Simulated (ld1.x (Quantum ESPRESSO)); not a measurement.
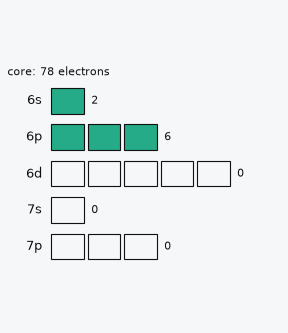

The valence shells of the reference configuration: a box for each of the 2l + 1 orbitals, shaded by the share of the shell that is filled, with the electron count at the right.

**Pseudopotential generation for Ra (part 1 of 2)**

Radium (Ra, Z = 88), core [Xe] 4f14 5d10, reference valence 6s2 6p6 6d0 7s0 7p0 (an ion of charge +2), valence charge 10. Computed at this level: ultrasoft potential, PBE, fully relativistic, made with ld1.x (Quantum ESPRESSO) 7.5.

## Output
```
     Program LD1 v.7.5
     --------------------------- All-electron run ----------------------------

     Ra
     dirac relativistic calculation

     atomic number is 88.00
     dft =PBE   lsd =0 sic =0 latt =0  beta=0.20 tr2=1.0E-14
     Exchange-correlation= PBE
                           (   1   4   3   4   0   0   0)
     mesh =1287 r(mesh) =  99.25211 a.u. xmin = -7.00 dx = 0.01250
     1 Ry =  13.60569312 eV, c = 137.03599908

     n l j   nl                  e(Ry)          e(Ha)          e(eV)
     Spin orbit split results
     1 0 0.5 1S 1( 2.00)     -7646.4794     -3823.2397   -104035.6522
     2 0 0.5 2S 1( 2.00)     -1404.4678      -702.2339    -19108.7581
     2 1 0.5 2P 1( 2.00)     -1352.0060      -676.0030    -18394.9784
     2 1 1.5 2P 1( 4.00)     -1125.8739      -562.9369    -15318.2945
     3 0 0.5 3S 1( 2.00)      -348.9805      -174.4903     -4748.1216
     3 1 0.5 3P 1( 2.00)      -325.2443      -162.6221     -4425.1735
     3 1 1.5 3P 1( 4.00)      -273.7668      -136.8834     -3724.7868
     4 0 0.5 4S 1( 2.00)       -86.2844       -43.1422     -1173.9591
     4 1 0.5 4P 1( 2.00)       -75.7554       -37.8777     -1030.7041
     4 1 1.5 4P 1( 4.00)       -62.6509       -31.3254      -852.4089
     3 2 1.5 3D 1( 4.00)      -235.7041      -117.8520     -3206.9173
     3 2 2.5 3D 1( 6.00)      -225.0355      -112.5178     -3061.7643
     5 0 0.5 5S 1( 2.00)       -18.6471        -9.3236      -253.7070
     5 1 0.5 5P 1( 2.00)       -14.7378        -7.3689      -200.5183
     5 1 1.5 5P 1( 4.00)       -11.8642        -5.9321      -161.4208
     4 2 1.5 4D 1( 4.00)       -45.7435       -22.8717      -622.3716
     4 2 2.5 4D 1( 6.00)       -43.3107       -21.6553      -589.2719
     6 0 0.5 6S 1( 2.00)        -3.4534        -1.7267       -46.9854
     5 2 1.5 5D 1( 4.00)        -6.2069        -3.1034       -84.4489
     5 2 2.5 5D 1( 6.00)        -5.7990        -2.8995       -78.8989
     4 3 2.5 4F 1( 6.00)       -21.1819       -10.5910      -288.1947
     4 3 3.5 4F 1( 8.00)       -20.5771       -10.2885      -279.9653
     6 1 0.5 6P 1( 2.00)        -2.4155        -1.2077       -32.8644
     6 1 1.5 6P 1( 4.00)        -1.9912        -0.9956       -27.0914
     6 2 1.5 6D 1( 0.00)        -0.8742        -0.4371       -11.8947
     6 2 2.5 6D 1( 0.00)        -0.8424        -0.4212       -11.4619
     7 0 0.5 7S 1( 0.00)        -0.9240        -0.4620       -12.5719
     7 1 0.5 7P 1( 0.00)        -0.6874        -0.3437        -9.3521
     7 1 1.5 7P 1( 0.00)        -0.6147        -0.3073        -8.3628
     Averaged results
     1 0     1S 1( 2.00)     -7646.4794     -3823.2397   -104035.6522
     2 0     2S 1( 2.00)     -1404.4678      -702.2339    -19108.7581
     2 1     2P 1( 6.00)     -1201.2512      -600.6256    -16343.8558
     3 0     3S 1( 2.00)      -348.9805      -174.4903     -4748.1216
     3 1     3P 1( 6.00)      -290.9259      -145.4630     -3958.2491
     4 0     4S 1( 2.00)       -86.2844       -43.1422     -1173.9591
     4 1     4P 1( 6.00)       -67.0190       -33.5095      -911.8406
     3 2     3D 1(10.00)      -229.3029      -114.6515     -3119.8255
     5 0     5S 1( 2.00)       -18.6471        -9.3236      -253.7070
     5 1     5P 1( 6.00)       -12.8221        -6.4110      -174.4533
     4 2     4D 1(10.00)       -44.2838       -22.1419      -602.5117
     6 0     6S 1( 2.00)        -3.4534        -1.7267       -46.9854
     5 2     5D 1(10.00)        -5.9621        -2.9811       -81.1189
     4 3     4F 1(14.00)       -20.8363       -10.4181      -283.4922
     6 1     6P 1( 6.00)        -2.1326        -1.0663       -29.0157
     6 2     6D 1( 0.00)        -0.8552        -0.4276       -11.6350
     7 0     7S 1( 0.00)        -0.9240        -0.4620       -12.5719
     7 1     7P 1( 0.00)        -0.6389        -0.3194        -8.6925

     final scf error:  9.4E-15 reached in  26 iterations

     Etot =  -50099.420248 Ry,  -25049.710124 Ha, -681637.337539 eV

     Ekin =   60100.876137 Ry,   30050.438068 Ha,  817714.077140 eV
     Encl = -128140.918554 Ry,  -64070.459277 Ha,-1743446.014346 eV
     Eh   =   18823.479846 Ry,    9411.739923 Ha,  256106.490293 eV
     Exc  =    -882.857677 Ry,    -441.428839 Ha,  -12011.890626 eV

     normalization and overlap integrals

     s(1S/1S) =  1.000000  <r> =   0.0145  <r2> =    0.0003  r(max) =   0.0087
     s(2S/2S) =  1.000000  <r> =   0.0604  <r2> =    0.0044  r(max) =   0.0516
     s(2P/2P) =  1.000000  <r> =   0.0492  <r2> =    0.0031  r(max) =   0.0382
     s(2P/2P) =  1.000000  <r> =   0.0589  <r2> =    0.0042  r(max) =   0.0461
     s(3S/3S) =  1.000000  <r> =   0.1571  <r2> =    0.0284  r(max) =   0.1455
     s(3P/3P) =  1.000000  <r> =   0.1480  <r2> =    0.0256  r(max) =   0.1350
     s(3P/3P) =  1.000000  <r> =   0.1655  <r2> =    0.0318  r(max) =   0.1530
     s(4S/4S) =  1.000000  <r> =   0.3436  <r2> =    0.1334  r(max) =   0.3280
     s(4P/4P) =  1.000000  <r> =   0.3429  <r2> =    0.1340  r(max) =   0.3239
     s(4P/4P) =  1.000000  <r> =   0.3786  <r2> =    0.1628  r(max) =   0.3580
     s(3D/3D) =  1.000000  <r> =   0.1431  <r2> =    0.0240  r(max) =   0.1177
     s(3D/3D) =  1.000000  <r> =   0.1484  <r2> =    0.0257  r(max) =   0.1222
     s(5S/5S) =  1.000000  <r> =   0.7322  <r2> =    0.5996  r(max) =   0.6857
     s(5P/5P) =  1.000000  <r> =   0.7681  <r2> =    0.6630  r(max) =   0.7119
     s(5P/5P) =  1.000000  <r> =   0.8493  <r2> =    0.8103  r(max) =   0.7868
     s(4D/4D) =  1.000000  <r> =   0.3779  <r2> =    0.1647  r(max) =   0.3448
     s(4D/4D) =  1.000000  <r> =   0.3888  <r2> =    0.1742  r(max) =   0.3535
     s(6S/6S) =  1.000000  <r> =   1.6724  <r2> =    3.1258  r(max) =   1.5260
     s(5D/5D) =  1.000000  <r> =   0.9789  <r2> =    1.0919  r(max) =   0.8695
     s(5D/5D) =  1.000000  <r> =   1.0099  <r2> =    1.1624  r(max) =   0.8915
     s(4F/4F) =  1.000000  <r> =   0.3850  <r2> =    0.1749  r(max) =   0.3081
     s(4F/4F) =  1.000000  <r> =   0.3907  <r2> =    0.1799  r(max) =   0.3120
     s(6P/6P) =  1.000000  <r> =   1.8972  <r2> =    4.0443  r(max) =   1.6865
     s(6P/6P) =  1.000000  <r> =   2.1318  <r2> =    5.1051  r(max) =   1.8873
     s(6D/6D) =  1.000000  <r> =   3.1339  <r2> =   11.1882  r(max) =   2.6121
     s(6D/6D) =  1.000000  <r> =   3.2357  <r2> =   11.9138  r(max) =   2.7119
     s(7S/7S) =  1.000000  <r> =   3.9338  <r2> =   17.1910  r(max) =   3.6153
     s(7P/7P) =  1.000000  <r> =   4.6176  <r2> =   23.7415  r(max) =   4.2532
     s(7P/7P) =  1.000000  <r> =   5.0458  <r2> =   28.3646  r(max) =   4.6421

     ------------------------ End of All-electron run ------------------------

     --------------------- Generating US pseudopotential ---------------------

      Generating local potential from pseudized AE potential:
      Matching radius rcloc =   2.5000
      Enforcing V''(0)=0 (lloc=-2)

      Local pseudo, rcloc= 2.516 Estimated cut-off energy=     4.88 Ry

      Computing core charge for nlcc:

       r > 3.03 : true rho core
       r < 3.03 : rho core = a sin(br)/r    a=   0.01  b=   0.96

      Integrated core pseudo-charge :   0.03

     Fully relativistic calculation: |psi|^2

     Wfc 6S LC norm =  0.99978195 SC norm =  0.00021805 missing  0.00000000

     Wfc 7S LC norm =  0.99995651 SC norm =  0.00004305 missing  0.00000043

     Wfc 6P LC norm =  0.99983218 SC norm =  0.00016782 missing  0.00000000

     Wfc 6P LC norm =  0.99986701 SC norm =  0.00013299 missing  0.00000000

     Wfc 7P LC norm =  0.99996741 SC norm =  0.00003239 missing  0.00000020

     Wfc 7P LC norm =  0.99997159 SC norm =  0.00002699 missing  0.00000142

     Wfc 6D LC norm =  0.99994035 SC norm =  0.00005962 missing  0.00000003

     Wfc 6D LC norm =  0.99994394 SC norm =  0.00005571 missing  0.00000035

      Wfc   6S  rcut= 2.334  Using Troullier-Martins method
      Wfc-us  6S rcutus= 2.580  Estimated cut-off energy=     8.29 Ry

      Wfc   7S  rcut= 2.334  Using Troullier-Martins method
      Wfc-us  7S rcutus= 2.580  Estimated cut-off energy=    16.64 Ry

      Wfc   6P  rcut= 2.781  Using Troullier-Martins method
      Wfc-us  6P rcutus= 3.151  Estimated cut-off energy=     8.79 Ry

      Wfc   6P  rcut= 2.781  Using Troullier-Martins method
      Wfc-us  6P rcutus= 3.151  Estimated cut-off energy=     8.57 Ry

      Wfc   7P  rcut= 2.781  Using Troullier-Martins method
      Wfc-us  7P rcutus= 3.151  Estimated cut-off energy=    16.48 Ry

      Wfc   7P  rcut= 2.781  Using Troullier-Martins method
      Wfc-us  7P rcutus= 3.151  Estimated cut-off energy=    15.79 Ry

      Wfc   6D  rcut= 4.471  Using Troullier-Martins method
      Wfc-us  6D rcutus= 4.819  Estimated cut-off energy=     5.22 Ry

      Wfc   6D  rcut= 4.471  Using Troullier-Martins method
      Wfc-us  6D rcutus= 4.819  Estimated cut-off energy=     5.20 Ry

      Wfc   6D  rcut= 4.471  Using Troullier-Martins method
      Wfc-us  6D rcutus= 4.819  Estimated cut-off energy=     8.91 Ry

      Wfc   6D  rcut= 4.471  Using Troullier-Martins method
      Wfc-us  6D rcutus= 4.819  Estimated cut-off energy=     8.75 Ry

     ------------------- End of pseudopotential generation -------------------

     --------------------------- All-electron run ----------------------------

     Ra
     dirac relativistic calculation

     atomic number is 88.00
     dft =PBE   lsd =0 sic =0 latt =0  beta=0.20 tr2=1.0E-14
     Exchange-correlation= PBE
                           (   1   4   3   4   0   0   0)
     mesh =1287 r(mesh) =  99.25211 a.u. xmin = -7.00 dx = 0.01250
     1 Ry =  13.60569312 eV, c = 137.03599908

     n l j   nl                  e(Ry)          e(Ha)          e(eV)
     Spin orbit split results
     1 0 0.5 1S 1( 2.00)     -7646.4794     -3823.2397   -104035.6522
     2 0 0.5 2S 1( 2.00)     -1404.4678      -702.2339    -19108.7581
     2 1 0.5 2P 1( 2.00)     -1352.0060      -676.0030    -18394.9784
     2 1 1.5 2P 1( 4.00)     -1125.8739      -562.9369    -15318.2945
     3 0 0.5 3S 1( 2.00)      -348.9805      -174.4903     -4748.1216
     3 1 0.5 3P 1( 2.00)      -325.2443      -162.6221     -4425.1735
     3 1 1.5 3P 1( 4.00)      -273.7668      -136.8834     -3724.7868
     4 0 0.5 4S 1( 2.00)       -86.2844       -43.1422     -1173.9591
     4 1 0.5 4P 1( 2.00)       -75.7554       -37.8777     -1030.7041
     4 1 1.5 4P 1( 4.00)       -62.6509       -31.3254      -852.4089
     3 2 1.5 3D 1( 4.00)      -235.7041      -117.8520     -3206.9173
     3 2 2.5 3D 1( 6.00)      -225.0355      -112.5178     -3061.7643
     5 0 0.5 5S 1( 2.00)       -18.6471        -9.3236      -253.7070
     5 1 0.5 5P 1( 2.00)       -14.7378        -7.3689      -200.5183
     5 1 1.5 5P 1( 4.00)       -11.8642        -5.9321      -161.4208
     4 2 1.5 4D 1( 4.00)       -45.7435       -22.8717      -622.3716
     4 2 2.5 4D 1( 6.00)       -43.3107       -21.6553      -589.2719
     6 0 0.5 6S 1( 2.00)        -3.4534        -1.7267       -46.9854
     5 2 1.5 5D 1( 4.00)        -6.2069        -3.1034       -84.4489
     5 2 2.5 5D 1( 6.00)        -5.7990        -2.8995       -78.8989
     4 3 2.5 4F 1( 6.00)       -21.1819       -10.5910      -288.1947
     4 3 3.5 4F 1( 8.00)       -20.5771       -10.2885      -279.9653
     6 1 0.5 6P 1( 2.00)        -2.4155        -1.2077       -32.8644
     6 1 1.5 6P 1( 4.00)        -1.9912        -0.9956       -27.0914
     6 2 1.5 6D 1( 0.00)        -0.8742        -0.4371       -11.8947
     6 2 2.5 6D 1( 0.00)        -0.8424        -0.4212       -11.4619
     7 0 0.5 7S 1( 0.00)        -0.9240        -0.4620       -12.5719
     7 1 0.5 7P 1( 0.00)        -0.6874        -0.3437        -9.3521
     7 1 1.5 7P 1( 0.00)        -0.6147        -0.3073        -8.3628
     Averaged results
     1 0     1S 1( 2.00)     -7646.4794     -3823.2397   -104035.6522
     2 0     2S 1( 2.00)     -1404.4678      -702.2339    -19108.7581
     2 1     2P 1( 6.00)     -1201.2512      -600.6256    -16343.8558
     3 0     3S 1( 2.00)      -348.9805      -174.4903     -4748.1216
     3 1     3P 1( 6.00)      -290.9259      -145.4630     -3958.2491
     4 0     4S 1( 2.00)       -86.2844       -43.1422     -1173.9591
     4 1     4P 1( 6.00)       -67.0190       -33.5095      -911.8406
     3 2     3D 1(10.00)      -229.3029      -114.6515     -3119.8255
     5 0     5S 1( 2.00)       -18.6471        -9.3236      -253.7070
     5 1     5P 1( 6.00)       -12.8221        -6.4110      -174.4533
     4 2     4D 1(10.00)       -44.2838       -22.1419      -602.5117
     6 0     6S 1( 2.00)        -3.4534        -1.7267       -46.9854
     5 2     5D 1(10.00)        -5.9621        -2.9811       -81.1189
     4 3     4F 1(14.00)       -20.8363       -10.4181      -283.4922
     6 1     6P 1( 6.00)        -2.1326        -1.0663       -29.0157
     6 2     6D 1( 0.00)        -0.8552        -0.4276       -11.6350
     7 0     7S 1( 0.00)        -0.9240        -0.4620       -12.5719
     7 1     7P 1( 0.00)        -0.6389        -0.3194        -8.6925

     final scf error:  9.4E-15 reached in  26 iterations

     Etot =  -50099.420248 Ry,  -25049.710124 Ha, -681637.337539 eV

     Ekin =   60100.876137 Ry,   30050.438068 Ha,  817714.077140 eV
     Encl = -128140.918554 Ry,  -64070.459277 Ha,-1743446.014346 eV
     Eh   =   18823.479846 Ry,    9411.739923 Ha,  256106.490293 eV
     Exc  =    -882.857677 Ry,    -441.428839 Ha,  -12011.890626 eV

     normalization and overlap integrals

     s(1S/1S) =  1.000000  <r> =   0.0145  <r2> =    0.0003  r(max) =   0.0087
     s(2S/2S) =  1.000000  <r> =   0.0604  <r2> =    0.0044  r(max) =   0.0516
     s(2P/2P) =  1.000000  <r> =   0.0492  <r2> =    0.0031  r(max) =   0.0382
     s(2P/2P) =  1.000000  <r> =   0.0589  <r2> =    0.0042  r(max) =   0.0461
     s(3S/3S) =  1.000000  <r> =   0.1571  <r2> =    0.0284  r(max) =   0.1455
     s(3P/3P) =  1.000000  <r> =   0.1480  <r2> =    0.0256  r(max) =   0.1350
     s(3P/3P) =  1.000000  <r> =   0.1655  <r2> =    0.0318  r(max) =   0.1530
     s(4S/4S) =  1.000000  <r> =   0.3436  <r2> =    0.1334  r(max) =   0.3280
     s(4P/4P) =  1.000000  <r> =   0.3429  <r2> =    0.1340  r(max) =   0.3239
     s(4P/4P) =  1.000000  <r> =   0.3786  <r2> =    0.1628  r(max) =   0.3580
     s(3D/3D) =  1.000000  <r> =   0.1431  <r2> =    0.0240  r(max) =   0.1177
     s(3D/3D) =  1.000000  <r> =   0.1484  <r2> =    0.0257  r(max) =   0.1222
     s(5S/5S) =  1.000000  <r> =   0.7322  <r2> =    0.5996  r(max) =   0.6857
     s(5P/5P) =  1.000000  <r> =   0.7681  <r2> =    0.6630  r(max) =   0.7119
     s(5P/5P) =  1.000000  <r> =   0.8493  <r2> =    0.8103  r(max) =   0.7868
     s(4D/4D) =  1.000000  <r> =   0.3779  <r2> =    0.1647  r(max) =   0.3448
     s(4D/4D) =  1.000000  <r> =   0.3888  <r2> =    0.1742  r(max) =   0.3535
     s(6S/6S) =  1.000000  <r> =   1.6724  <r2> =    3.1258  r(max) =   1.5260
     s(5D/5D) =  1.000000  <r> =   0.9789  <r2> =    1.0919  r(max) =   0.8695
     s(5D/5D) =  1.000000  <r> =   1.0099  <r2> =    1.1624  r(max) =   0.8915
     s(4F/4F) =  1.000000  <r> =   0.3850  <r2> =    0.1749  r(max) =   0.3081
     s(4F/4F) =  1.000000  <r> =   0.3907  <r2> =    0.1799  r(max) =   0.3120
     s(6P/6P) =  1.000000  <r> =   1.8972  <r2> =    4.0443  r(max) =   1.6865
     s(6P/6P) =  1.000000  <r> =   2.1318  <r2> =    5.1051  r(max) =   1.8873
     s(6D/6D) =  1.000000  <r> =   3.1339  <r2> =   11.1882  r(max) =   2.6121
     s(6D/6D) =  1.000000  <r> =   3.2357  <r2> =   11.9138  r(max) =   2.7119
     s(7S/7S) =  1.000000  <r> =   3.9338  <r2> =   17.1910  r(max) =   3.6153
     s(7P/7P) =  1.000000  <r> =   4.6176  <r2> =   23.7415  r(max) =   4.2532
     s(7P/7P) =  1.000000  <r> =   5.0458  <r2> =   28.3646  r(max) =   4.6421

     ------------------------ End of All-electron run ------------------------

     Computing logarithmic derivative in   5.22750

       Warning: n=2, l=0 expected 1 nodes, found 2
       Setting wfc to zero for this iteration
       (This warning will only be printed once per wavefunction)

     Computing logarithmic derivative in   5.22750
     Computing the partial wave expansion
     R is outside the sphere for l=    0 j= 0.50
     R is outside the sphere for l=    0 j= 0.50
     R is outside the sphere for l=    1 j= 0.50
     R is outside the sphere for l=    1 j= 0.50
     R is outside the sphere for l=    1 j= 1.50
     R is outside the sphere for l=    1 j= 1.50
     R is outside the sphere for l=    2 j= 1.50
     R is outside the sphere for l=    2 j= 1.50
     R is outside the sphere for l=    2 j= 2.50
     R is outside the sphere for l=    2 j= 2.50

     ---------------------- Testing the pseudopotential ----------------------

     Ra
     dirac relativistic calculation

     atomic number is 88.00   valence charge is 10.00
     dft =PBE   lsd =0 sic =0 latt =0  beta=0.20 tr2=1.0E-14
     mesh =1287 r(mesh) =  99.25211 xmin = -7.00 dx = 0.01250

     n l  j  nl             e AE (Ry)       e PS (Ry)    De AE-PS (Ry)
     1 0 0.5 6S   1( 2.00)       -3.45336       -3.45336       -0.00000
     2 1 0.5 6P   1( 2.00)       -2.41549       -2.41549       -0.00000
     2 1 1.5 6P   1( 4.00)       -1.99118       -1.99118        0.00000
     3 2 1.5 6D   1( 0.00)       -0.87425       -0.87425        0.00000
     3 2 2.5 6D   1( 0.00)       -0.84244       -0.84244        0.00000
     2 0 0.5 7S   1( 0.00)       -0.92402       -0.97471        0.05069  !
     3 1 0.5 7P   1( 0.00)       -0.68737       -0.58624       -0.10113  !
     3 1 1.5 7P   1( 0.00)       -0.61465       -0.54763       -0.06702  !

     eps = 5.6E-15  iter =  3

     Etot =  -50099.420248 Ry,  -25049.710124 Ha, -681637.337539 eV
     Etotps =   -47.408713 Ry,     -23.704356 Ha,    -645.028395 eV

     Ekin =      12.383185 Ry,       6.191592 Ha,     168.481814 eV
     Encl =     -80.253443 Ry,     -40.126721 Ha,   -1091.903716 eV
     Ehrt =      29.480637 Ry,      14.740318 Ha,     401.104498 eV
     Ecxc =      -6.099444 Ry,      -3.049722 Ha,     -82.987162 eV
     (Ecc =      -0.004805 Ry,      -0.002402 Ha,      -0.065372 eV)
     Epseu=      -2.919648 Ry,      -1.459824 Ha,     -39.723830 eV

     ---------------------- End of pseudopotential test ----------------------
```

## Output of the test run (extracts)
```
     ---------------------- Testing the pseudopotential ----------------------

     Ra
     dirac relativistic calculation

     atomic number is 88.00   valence charge is 10.00
     dft =PBE   lsd =0 sic =0 latt =0  beta=0.20 tr2=1.0E-14
     mesh =1287 r(mesh) =  99.25211 xmin = -7.00 dx = 0.01250

     n l  j  nl             e AE (Ry)       e PS (Ry)    De AE-PS (Ry)
     1 0 0.5 6S   1( 2.00)       -3.45336       -3.45336       -0.00000
     2 1 0.5 6P   1( 2.00)       -2.41549       -2.41549       -0.00000
     2 1 1.5 6P   1( 4.00)       -1.99118       -1.99118        0.00000
     3 2 1.5 6D   1( 0.00)       -0.87425       -0.87425        0.00000
     3 2 2.5 6D   1( 0.00)       -0.84244       -0.84244        0.00000
     2 0 0.5 7S   1( 0.00)       -0.92402       -0.92402        0.00000
     3 1 0.5 7P   1( 0.00)       -0.68737       -0.58624       -0.10113  !
     3 1 1.5 7P   1( 0.00)       -0.61465       -0.54763       -0.06702  !

     eps = 5.6E-15  iter =  3

     Etot =  -50099.420248 Ry,  -25049.710124 Ha, -681637.337540 eV
     Etotps =   -47.408713 Ry,     -23.704356 Ha,    -645.028395 eV

     Ekin =      12.383185 Ry,       6.191592 Ha,     168.481814 eV
     Encl =     -80.253443 Ry,     -40.126721 Ha,   -1091.903716 eV
     Ehrt =      29.480637 Ry,      14.740318 Ha,     401.104498 eV
     Ecxc =      -6.099444 Ry,      -3.049722 Ha,     -82.987162 eV
     (Ecc =      -0.004805 Ry,      -0.002402 Ha,      -0.065372 eV)
     Epseu=      -2.919648 Ry,      -1.459824 Ha,     -39.723830 eV

     ---------------------- End of pseudopotential test ----------------------

     ---------------------- Testing the pseudopotential ----------------------

     Ra
     dirac relativistic calculation

     atomic number is 88.00   valence charge is 10.00
     dft =PBE   lsd =0 sic =0 latt =0  beta=0.20 tr2=1.0E-14
     mesh =1287 r(mesh) =  99.25211 xmin = -7.00 dx = 0.01250

     n l  j  nl             e AE (Ry)       e PS (Ry)    De AE-PS (Ry)
     1 0 0.5 6S   1( 2.00)       -2.55308       -2.67612        0.12304  !
     2 1 0.5 6P   1( 2.00)       -1.52240       -1.64107        0.11867  !
     2 1 1.5 6P   1( 4.00)       -1.10910       -1.22095        0.11185  !
     3 2 1.5 6D   1( 0.00)       -0.10658       -0.13855        0.03197  !
     3 2 2.5 6D   1( 0.00)       -0.08947       -0.11631        0.02684  !
     2 0 0.5 7S   1( 2.00)       -0.24114       -0.23023       -0.01091  !
     3 1 0.5 7P   1( 0.00)       -0.09499       -0.10503        0.01004  !
     3 1 1.5 7P   1( 0.00)       -0.06752       -0.06678       -0.00075

     eps = 4.3E-03  iter =201

     Etot =  -50100.564809 Ry,  -25050.282404 Ha, -681652.910075 eV
     Etotps =   -48.607866 Ry,     -24.303933 Ha,    -661.343709 eV
     dEtot_ae =      -1.144560 Ry
     dEtot_ps =      -1.199153 Ry,   Delta E=       0.054593 Ry

     Ekin =      12.876180 Ry,       6.438090 Ha,     175.189351 eV
     Encl =     -88.231188 Ry,     -44.115594 Ha,   -1200.446465 eV
     Ehrt =      36.539753 Ry,      18.269876 Ha,     497.148663 eV
     Ecxc =      -6.564355 Ry,      -3.282177 Ha,     -89.312594 eV
     (Ecc =      -0.004805 Ry,      -0.002402 Ha,      -0.065372 eV)
     Epseu=      -3.228256 Ry,      -1.614128 Ha,     -43.922664 eV

     ---------------------- End of pseudopotential test ----------------------
```

(Continued in part 2.) Outcome of the run: generated, but the overlap operator is not positive, so unusable; the Bessel test doesn't meet the 6s level; ld1.x warns of wrong node counts.

Time and hardware: the calculation behind this took 5.2 s of wall time on one thread (processor not recorded).
